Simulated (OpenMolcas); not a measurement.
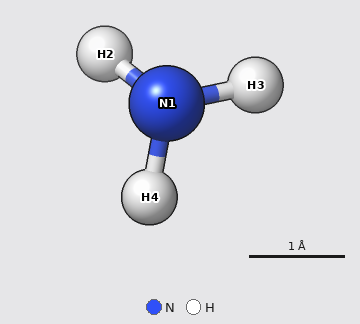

**Figure 1.** The structure (ball-and-stick view, seen at a tilt; atoms are numbered from 1 in the order of the input). Bond lengths as drawn: H–N 1.01 Å.

# Run report: NH3, single-point calculation

NH3, SMILES N, computed with HF/STO-3G, UHF (OpenMolcas 26.06).

The geometry comes from this level: GFN2-xTB.

The input:
```
* H3N Hartree-Fock
&GATEWAY
BasLib = $CurrDir
Coord = struct.xyz
Basis = STO-3G
Group = NoSym
&SEWARD
&SCF
UHF
Scramble = 0.25
PrOrbitals = 1 1
```

File struct.xyz:
```
4

N     -0.068160     0.242830     0.108060
H      0.491930    -0.300470     0.753380
H     -0.891960    -0.300620    -0.118350
H      0.468190     0.358250    -0.743090
```

Run on 1 thread of Arm Neoverse V1, 24 GiB of memory available, shared host.

Command:
```bash
export MOLCAS_MEM=1860
pymolcas step1.input > step1.log
```

The program's output:
```
--- Start Module: gateway ---

                                              &GATEWAY

                       available to each process: 1.9 GB of memory, 1 thread

 Basis Set     1 Label: N.STO-3G
 Basis set is read from library:.
 basistype.tbl is not found

 Basis Set     2 Label: H.STO-3G
 Basis set is read from library:.
 basistype.tbl is not found

++    Symmetry information:
      ---------------------

                    Character Table for C1

                             E
                    a        1  x, y, xy, Rz, z, xz, Ry, yz, Rx, I
--

++    Basis set information:
      ----------------------

      Basis set label: N.STO-3G.........

      Electronic valence basis set:
      ------------------
      Associated Effective Charge   7.000000 au
      Associated Actual Charge      7.000000 au
      Nuclear Model: Point charge

      Shell  nPrim  nBasis  Cartesian Spherical Contaminant
         s       6       2        X
         p       3       1        X

      Basis set label: H.STO-3G.........

      Electronic valence basis set:
      ------------------
      Associated Effective Charge   1.000000 au
      Associated Actual Charge      1.000000 au
      Nuclear Model: Point charge

      Shell  nPrim  nBasis  Cartesian Spherical Contaminant
         s       3       1        X
--

++    Molecular structure info:
      -------------------------

                    ************************************************
                    **** Cartesian Coordinates / bohr, angstrom ****
                    ************************************************

     Center  Label                x              y              z                     x              y              z
        1      N1              -0.128804       0.458882       0.204204             -0.068160       0.242830       0.108060
        2      H2               0.929613      -0.567806       1.423682              0.491930      -0.300470       0.753380
        3      H3              -1.685560      -0.568089      -0.223649             -0.891960      -0.300620      -0.118350
        4      H4               0.884751       0.676994      -1.404237              0.468190       0.358250      -0.743090

                    ***************************************
                    *    InterNuclear Distances / bohr    *
                    ***************************************

               1 N1            2 H2            3 H3            4 H4
    1 N1       0.000000
    2 H2       1.913495        0.000000
    3 H3       1.913431        3.090765        0.000000
    4 H4       1.913621        3.090091        3.090391        0.000000

                    *******************************************
                    *    InterNuclear Distances / angstrom    *
                    *******************************************

               1 N1            2 H2            3 H3            4 H4
    1 N1       0.000000
    2 H2       1.012578        0.000000
    3 H3       1.012544        1.635563        0.000000
    4 H4       1.012645        1.635206        1.635365        0.000000

                    **************************************
                    *    Valence Bond Angles / degree    *
                    **************************************
                          Atom centers                 Phi
                      2 H2       1 N1       3 H3       107.73
                      2 H2       1 N1       4 H4       107.69
                      3 H3       1 N1       4 H4       107.71
--

            Nuclear Potential Energy             11.94530687 au

--- Stop Module: gateway /rc=_RC_ALL_IS_WELL_ ---

--- Start Module: seward ---

                                              &SEWARD

                       available to each process: 1.9 GB of memory, 1 thread

               SEWARD will generate:
                  Multipole Moment integrals up to order  2
                  Kinetic Energy integrals
                  Nuclear Attraction integrals (point charge)
                  One-Electron Hamiltonian integrals
                  Velocity integrals
                  Orbital angular momentum around ( -0.0983   0.3502   0.1559 )
                  Velocity quadrupole around ( -0.0983   0.3502   0.1559 )
                  Two-Electron Repulsion integrals

                   Integrals are discarded if absolute value <: 1.00E-14
                   Integral cutoff threshold is set to       <: 1.00E-16

            Nuclear Potential Energy             11.94530687 au

      Basis set specifications :
      Symmetry species         a
      Basis functions            8

--- Stop Module: seward /rc=_RC_ALL_IS_WELL_ ---

--- Start Module: scf ---

                                                &SCF

                       available to each process: 1.9 GB of memory, 1 thread

++    Input section:
      --------------

      Header of the integral files:

      Cartesian coordinates in angstrom:
      -----------------------------------------------------
      No.  Label        X            Y            Z
      -----------------------------------------------------
       1   N1        -0.06816000   0.24283000   0.10806000
       2   H2         0.49193000  -0.30047000   0.75338000
       3   H3        -0.89196000  -0.30062000  -0.11835000
       4   H4         0.46819000   0.35825000  -0.74309000
      -----------------------------------------------------
      Nuclear repulsion energy =   11.94530687
--

++    Orbital specifications:
      -----------------------

      Symmetry species               1
                                     a
      Frozen orbitals                0
      Occupied orbitals alpha        5
      Occupied orbitals beta         5
      Secondary orbitals alpha       3
      Secondary orbitals beta        3
      Deleted orbitals               0
      Total number of orbitals       8
      Number of basis functions      8
--

      Molecular charge                           0.000

++    Optimization specifications:
      ----------------------------

      SCF Algorithm: Conventional USCF
      D(i)-D(i-1) density differences are used
      Number of density matrices in core                 5
      Maximum number of NDDO SCF iterations            400
      Maximum number of HF SCF iterations              400
      Threshold for SCF energy change             1.00E-09
      Threshold for density matrix                1.00E-04
      Threshold for Fock matrix                   1.50E-04
      Threshold for linear dependence             1.00E-09
      Threshold at which DIIS is turned on        1.50E-01
      Maximum depth in the DIIS procedure                5
      Maximum depth in the BFGS Hessian update          30
      Threshold at which QNR/C2DIIS is turned on  7.50E-02
      Threshold for Norm(delta) (QNR/C2DIIS)      1.00E-03
      All orbitals punched on: UHFORB
--

      Input vectors read from INPORB
      Orbital file label: *Guess orbitals
      Start orbitals are scrambled in order to introduce symmetry breaking

++ Convergence information
                               UHF SCF        iterations: Energy and convergence statistics

Iter     Tot. SCF        One-elec.       Two-elec.     Energy      Max Dij or  Max Fij      DNorm      TNorm      AccCon     Time
         Energy          Energy          Energy        Change      Delta Norm                                                in Sec.
   1   -55.331540786   -99.710919969    32.434072315   0.00E+00    5.17E-01*   1.76E-01*    4.26E+00   1.88E+01   None         0.
   2   -55.120830713   -98.176868379    31.110730799   2.11E-01*   2.22E-01*   3.17E-01*    2.49E+00   1.85E+01   EDIIS        0.
   3   -55.437408330   -98.927781143    31.545065946  -3.17E-01*   1.03E-01*   5.55E-02*    9.62E-01   1.86E+01   EDIIS        0.
   4   -55.449567752   -99.042780331    31.647905712  -1.22E-02*   2.42E-02*   5.16E-02*    3.59E-01   1.86E+01   c2DIIS       0.
   5   -55.453426771   -99.013194262    31.614460623  -3.86E-03*   2.27E-02*   7.67E-03*    1.01E-01   1.86E+01   QNRc2DIIS    0.
   6   -55.453644945   -99.031992523    31.633040711  -2.18E-04*   2.87E-02*   4.33E-03*    4.77E-02   1.86E+01   QNRc2DIIS    0.
   7   -55.453747232   -99.030153630    31.631099530  -1.02E-04*   2.49E-03*   7.38E-04*    6.12E-02   1.86E+01   QNRc2DIIS    0.
   8   -55.453749342   -99.030130825    31.631074615  -2.11E-06*   1.25E-03*   2.41E-04*    4.59E-03   1.86E+01   QNRc2DIIS    0.
   9   -55.453749687   -99.029783920    31.630727365  -3.45E-07*   5.26E-04    7.11E-05     2.33E-03   1.86E+01   QNRc2DIIS    0.
  10   -55.453749729   -99.029807381    31.630750784  -4.13E-08*   2.55E-05    6.70E-06     1.07E-03   1.86E+01   QNRc2DIIS    0.
  11   -55.453749729   -99.029809326    31.630752730  -2.95E-10    4.06E-05    4.49E-06     4.53E-05   1.86E+01   QNRc2DIIS    0.

       Convergence after  11 Iterations
--

 *****************************************************************************************************************************
 *                                             SCF/KS-DFT Program, Final results                                             *
 *                                                       Final Results                                                       *
 *****************************************************************************************************************************

::    Total SCF energy                                -55.4537497291
      One-electron energy                             -99.0298093264
      Two-electron energy                              31.6307527297
      Nuclear repulsion energy                         11.9453068676
      Kinetic energy (interpolated)                    55.1105881469
      Virial theorem                                    1.0062267813
      Total spin, S(S+1)                                0.0000000000
      Total spin, S                                     0.0000000000
      Max non-diagonal density matrix element           0.0000189837
      Max non-diagonal Fock matrix element              0.0000079186

      All orbitals with orbital energies smaller than  E(LUMO)+0.5 are printed

++    Molecular orbitals:
      -------------------

      Title: UHF orbitals (alpha)

      Molecular orbitals for symmetry species 1: a

          Orbital            1         2         3         4         5         6         7         8
          Energy          -15.3018   -1.0869   -0.5732   -0.5731   -0.3491    0.6362    0.7347    0.7349
          Occ. No.          1.0000    1.0000    1.0000    1.0000    1.0000    0.0000    0.0000    0.0000

--

      All orbitals with orbital energies smaller than  E(LUMO)+0.5 are printed

++    Molecular orbitals:
      -------------------

      Title: UHF orbitals (beta)

      Molecular orbitals for symmetry species 1: a

          Orbital            1         2         3         4         5         6         7         8
          Energy          -15.3018   -1.0869   -0.5732   -0.5731   -0.3491    0.6362    0.7347    0.7349
          Occ. No.          1.0000    1.0000    1.0000    1.0000    1.0000    0.0000    0.0000    0.0000

--

++    Molecular charges:
      ------------------

      Mulliken charges per centre and basis function type
      ---------------------------------------------------

                            N1                      H2                      H3                      H4
                     alpha        beta       alpha        beta       alpha        beta       alpha        beta
      1s           1.7872      1.7872      0.4213      0.4213      0.4212      0.4212      0.4213      0.4213
      2px          0.5522      0.5522      0.0000      0.0000      0.0000      0.0000      0.0000      0.0000
      2pz          0.5857      0.5857      0.0000      0.0000      0.0000      0.0000      0.0000      0.0000
      2py          0.8110      0.8110      0.0000      0.0000      0.0000      0.0000      0.0000      0.0000
      Total        3.7362      3.7362      0.4213      0.4213      0.4212      0.4212      0.4213      0.4213
      Total              7.4725                  0.8425                  0.8425                  0.8425

      Charge           -0.4725                  0.1575                  0.1575                  0.1575

      Total electronic charge=   10.000000

      Total            charge=   -0.000000
--

++    Molecular orbitals:
      -------------------

      Title: Natural orbitals

      Molecular orbitals for symmetry species 1: a

          Orbital            1         2         3         4         5         6         7         8
          Energy          -15.3018   -1.0869   -0.5724   -0.5731   -0.3499    0.6362    0.7347    0.7349
          Occ. No.          2.0000    2.0000    2.0000    2.0000    2.0000    0.0000    0.0000    0.0000

--

++    Molecular properties:
      ---------------------

      Charge (e):
                      =   -0.0000
      Dipole Moment (debye):
      Origin of the operator (angstrom)=   -0.0520    0.1853    0.0825
                   X=  4.3158E-01               Y= -1.5395E+00               Z= -6.8468E-01           Total=  1.7393E+00
      Quadrupole Moment (debye*angstrom):
      Origin of the operator (angstrom)=   -0.0520    0.1853    0.0825
                  XX= -5.9669E+00              XY=  3.6836E-01              XZ=  1.6413E-01              YY= -7.1794E+00
                  YZ= -5.8440E-01              ZZ= -6.1245E+00
      In traceless form (debye*angstrom)
                  XX=  6.8506E-01              XY=  5.5255E-01              XZ=  2.4619E-01              YY= -1.1337E+00
                  YZ= -8.7659E-01              ZZ=  4.4865E-01
--

--- Stop Module: scf /rc=_RC_ALL_IS_WELL_ ---

.##################.
.# Happy landing! #.
.##################.

    Timing: Wall=1.41 User=1.08 System=0.33
```

Results in brief:

| quantity | value |
| --- | --- |
| outcome | converged |
| total energy | −55.453750 hartree |
| basis functions | 8 |
| HOMO | −9.50 eV |
| LUMO | 17.31 eV |
| dipole moment | 1.74 debye |
| wall time | 1.6 s |
| peak memory | 0.37 GiB |
